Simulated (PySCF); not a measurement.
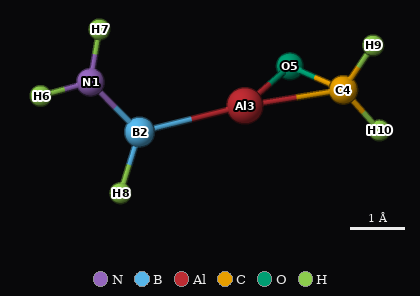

The structure as given in the input (ball-and-stick view, seen at a tilt; atoms are numbered from 1 in the order of the input). Sticks mark near contacts.

Property calculation of CH$_{5}$AlBNO

- system: CH$_{5}$AlBNO, SMILES N[BH][Al]1[CH2][O]1
- method: CAM-B3LYP/6-31G*, RKS (PySCF 2.14.0)

The geometry comes from this level: PBE0-D4/def2-TZVP.

### Input file (calc.py)
```python
import numpy
from pyscf import gto, scf, dft, lo

mol = gto.M(
    atom='start.xyz',
    basis='6-31g*',
    spin=0,
    charge=0,
    max_memory=1860,
    verbose=3,
)

ks = dft.RKS(mol, xc='cam-b3lyp')
ks.grids.level = 4
ks.conv_tol = 1e-05
ks.kernel()

etot = ks.e_tot
print('E = %.10f Eh' % etot)
dip = ks.dip_moment()
pop, q = ks.mulliken_pop()
quad = ks.quad_moment()
occ = ks.mo_coeff[:, ks.mo_occ > 0]
iaos = lo.vec_lowdin(lo.iao.iao(mol, occ), ks.get_ovlp())
c = iaos.T @ ks.get_ovlp() @ occ
pop_iao, q_iao = scf.hf.mulliken_pop(lo.iao.reference_mol(mol), (c * ks.mo_occ[ks.mo_occ > 0]) @ c.T, numpy.eye(c.shape[0]), verbose=0)
print('IAO charges', numpy.round(q_iao, 4))
```

### File start.xyz
```
10
CH5AlBNO
N     -1.733500    -1.681500     0.263300
B     -0.397400    -1.411600     0.508600
Al     0.551300     0.401100    -0.041400
C      1.426600     2.065800    -0.273200
O      1.145800     1.209100    -1.438900
H     -2.167800    -2.548400     0.540100
H     -2.367200    -1.062800    -0.213600
H      0.230100    -2.258800     1.081900
H      0.900100     3.020800    -0.315600
H      2.494900     2.215200    -0.108400
```

Command:
```bash
OMP_NUM_THREADS=1 python calc.py
```

### Log
```
converged SCF energy = -438.251307067215
E = -438.2513070672 Eh
Dipole moment(X, Y, Z, Debye): -3.46380, -2.58129,  2.00914
 ** Mulliken pop  **
pop of  0 N 1s            1.99678
pop of  0 N 2s            0.76726
pop of  0 N 3s            0.78366
pop of  0 N 2px           0.86406
pop of  0 N 2py           0.81511
pop of  0 N 2pz           0.87911
pop of  0 N 3px           0.40845
pop of  0 N 3py           0.48145
pop of  0 N 3pz           0.66497
pop of  0 N 3dxy          0.01095
pop of  0 N 3dyz          0.00258
pop of  0 N 3dz^2         0.00155
pop of  0 N 3dxz          0.00384
pop of  0 N 3dx2-y2       0.00201
pop of  1 B 1s            1.99611
pop of  1 B 2s            0.54423
pop of  1 B 3s            0.39524
pop of  1 B 2px           0.59160
pop of  1 B 2py           0.55005
pop of  1 B 2pz           0.30421
pop of  1 B 3px           0.09498
pop of  1 B 3py           0.22969
pop of  1 B 3pz           0.14874
pop of  1 B 3dxy          0.01490
pop of  1 B 3dyz          0.00461
pop of  1 B 3dz^2         0.00492
pop of  1 B 3dxz          0.01315
pop of  1 B 3dx2-y2       0.01518
pop of  2 Al 1s           1.99966
pop of  2 Al 2s           1.99672
pop of  2 Al 3s           0.82510
pop of  2 Al 4s           0.26306
pop of  2 Al 2px          1.98524
pop of  2 Al 2py          1.98763
pop of  2 Al 2pz          1.98864
pop of  2 Al 3px          0.25172
pop of  2 Al 3py          0.54031
pop of  2 Al 3pz          0.37165
pop of  2 Al 4px          0.06593
pop of  2 Al 4py          0.10964
pop of  2 Al 4pz          0.05922
pop of  2 Al 3dxy         0.02719
pop of  2 Al 3dyz         0.04438
pop of  2 Al 3dz^2        0.04430
pop of  2 Al 3dxz         0.03447
pop of  2 Al 3dx2-y2      0.02364
pop of  3 C 1s            1.99636
pop of  3 C 2s            0.67094
pop of  3 C 3s            0.55493
pop of  3 C 2px           0.73076
pop of  3 C 2py           0.69541
pop of  3 C 2pz           0.57963
pop of  3 C 3px           0.32999
pop of  3 C 3py           0.26652
pop of  3 C 3pz           0.29766
pop of  3 C 3dxy          0.00888
pop of  3 C 3dyz          0.01004
pop of  3 C 3dz^2         0.01211
pop of  3 C 3dxz          0.00553
pop of  3 C 3dx2-y2       0.01201
pop of  4 O 1s            1.99738
pop of  4 O 2s            0.90055
pop of  4 O 3s            0.99346
pop of  4 O 2px           1.01229
pop of  4 O 2py           0.91956
pop of  4 O 2pz           0.92846
pop of  4 O 3px           0.69362
pop of  4 O 3py           0.57195
pop of  4 O 3pz           0.52514
pop of  4 O 3dxy          0.00110
pop of  4 O 3dyz          0.00821
pop of  4 O 3dz^2         0.00687
pop of  4 O 3dxz          0.00493
pop of  4 O 3dx2-y2       0.00124
pop of  5 H 1s            0.49988
pop of  5 H 2s            0.16045
pop of  6 H 1s            0.50267
pop of  6 H 2s            0.15369
pop of  7 H 1s            0.51407
pop of  7 H 2s            0.49633
pop of  8 H 1s            0.52659
pop of  8 H 2s            0.33941
pop of  9 H 1s            0.52634
pop of  9 H 2s            0.33711
 ** Mulliken atomic charges  **
charge of    0N =     -0.68178
charge of    1B =      0.09239
charge of    2Al =      0.38148
charge of    3C =     -0.17078
charge of    4O =     -0.56479
charge of    5H =      0.33967
charge of    6H =      0.34364
charge of    7H =     -0.01040
charge of    8H =      0.13401
charge of    9H =      0.13656
Traceless quadrupole moment (Debye*A):

IAO charges [-0.4819 -0.173   0.8772 -0.3498 -0.673   0.2715  0.2669  0.0116  0.1246
  0.1259]
```

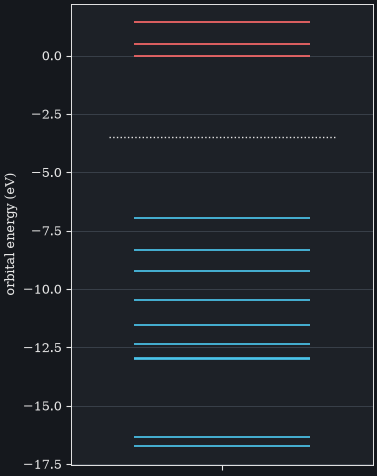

Orbital energies near the frontier; the dotted line parts filled from empty levels, and levels within 0.02 eV of each other stand side by side. Highest filled −6.97 eV, lowest empty −0.01 eV, 6.96 eV apart.

### Results in brief

```json
{"quantity": "outcome", "value": "converged"}
{"quantity": "total energy", "value": "−438.251307 hartree"}
{"quantity": "basis functions", "value": "84"}
{"quantity": "HOMO", "value": "−6.97 eV"}
{"quantity": "LUMO", "value": "−0.01 eV"}
{"quantity": "dipole moment", "value": "4.76 D"}
{"quantity": "hardware", "value": "1 thread of AMD EPYC (Zen 4), 16 GiB of memory available, shared host"}
{"quantity": "wall time", "value": "14 s"}
{"quantity": "peak memory", "value": "0.42 GiB"}
```
